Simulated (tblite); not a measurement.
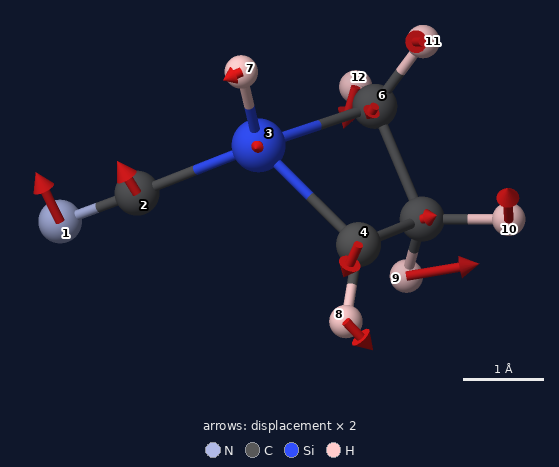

A relaxation of C₄H₆NSi (multiplicity 2). The starting structure is drawn; red arrows show the displacements, 2 times their true length. The two geometries are superimposed by the best rigid fit.

A ball-and-stick model, seen at a tilt.

Computed with tblite, GFN2-xTB geometry optimisation, gas phase. 

> Describe the change and its energy.

The largest move after the best rigid fit is that of an H atom, 0.46 Å. Largest moves by element: H 0.46 Å, N 0.37 Å, C 0.29 Å, Si 0.06 Å. Among the contacts that change: C–Si 1.800 → 1.852 Å, C–Si 1.877 → 1.922 Å, C–N 1.171 → 1.146 Å, H–Si 1.487 → 1.464 Å. Bond angles that change, for instance: Si–C–H 126.9° → 139.8°, C–Si–H 111.9° → 123.7°, C–Si–H 116.2° → 106.4°. The energy falls by 9.91 kcal/mol in 76 geometry steps.

Time and hardware: the GFN2-xTB geometry optimisation behind this (12 atoms in its input) took 0.4 s of wall time on one thread of Arm Neoverse V1, with a peak memory of 0.18 GiB. The host was shared with other jobs, which can slow a run.
